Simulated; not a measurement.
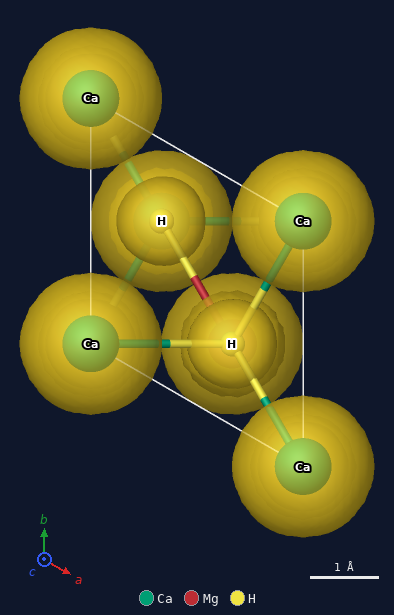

Figure 1: CaMgH4. Isosurface of the valence electron density at 0.3 e/Å³ (yellow), seen along the c axis. Sticks mark near contacts.

Space group R-3m (the run itself found P1); a cell that goes back to a database of computed crystals (as listed there, or changed since), not necessarily the ambient phase; started from the BaSrI4-166 prototype, which need not be the ambient phase; changed on purpose from its base cell (shaken).

Level of theory: DFT, PBEsol, plane waves, PAW.

Core electrons are frozen (PAW), and the valence fields are smoothed inside the atomic spheres.

```cif
data_structure
_symmetry_space_group_name_H-M 'P 1'
_symmetry_Int_Tables_number 1
_cell_length_a 3.6250
_cell_length_b 3.6270
_cell_length_c 16.9400
_cell_angle_alpha 90.017
_cell_angle_beta 89.966
_cell_angle_gamma 120.038
_cell_volume 192.81
loop_
_atom_site_label
_atom_site_type_symbol
_atom_site_fract_x
_atom_site_fract_y
_atom_site_fract_z
_atom_site_occupancy
Ca1 Ca 0.00000 0.00000 0.00034 1
Ca2 Ca 0.66667 0.33333 0.33367 1
Ca3 Ca 0.33333 0.66667 0.66701 1
Mg1 Mg 0.33333 0.66667 0.16701 1
Mg2 Mg 0.00000 0.00000 0.50034 1
Mg3 Mg 0.66666 0.33334 0.83367 1
H1 H 0.33363 0.66670 0.28484 1
H2 H 0.00030 0.00003 0.61818 1
H3 H 0.66696 0.33336 0.95151 1
H4 H 0.66674 0.33334 0.20109 1
H5 H 0.33341 0.66667 0.53442 1
H6 H 0.00008 0.00001 0.86776 1
H7 H 0.99992 0.99999 0.13292 1
H8 H 0.66659 0.33332 0.46626 1
H9 H 0.33325 0.66666 0.79959 1
H10 H 0.33304 0.66663 0.04917 1
H11 H 0.99971 0.99997 0.38250 1
H12 H 0.66637 0.33330 0.71584 1
```

Q: Which contacts does the surface bridge?

A: At this value the density breaks into separate islands; it holds about 75 % of the electrons treated as valence (semicore included). It bridges none of the near contacts. It is pinched off along the sampled Mg–H (2.00 Å), Ca–H (2.25 Å) and Mg–H (2.17 Å) contacts. On the grid the lowest density along these lines, outside the cores, is 0.19 e/Å³ (Mg–H, 2.00 Å), 0.2 e/Å³ (Ca–H, 2.25 Å) and 0.13 e/Å³ (Mg–H, 2.17 Å).

Timing: the PBEsol relaxation behind this (6 atoms in its input) took 57 s on 2 threads of AMD EPYC (Zen 3), with a peak memory of 0.49 GiB. Launch command: `dft run input.yaml --threads 2 --pin off --max-ram 2211MiB --backend cpu --events-out ev --progress --plain --runs-dir out`. The host was shared, and the program was a development build.
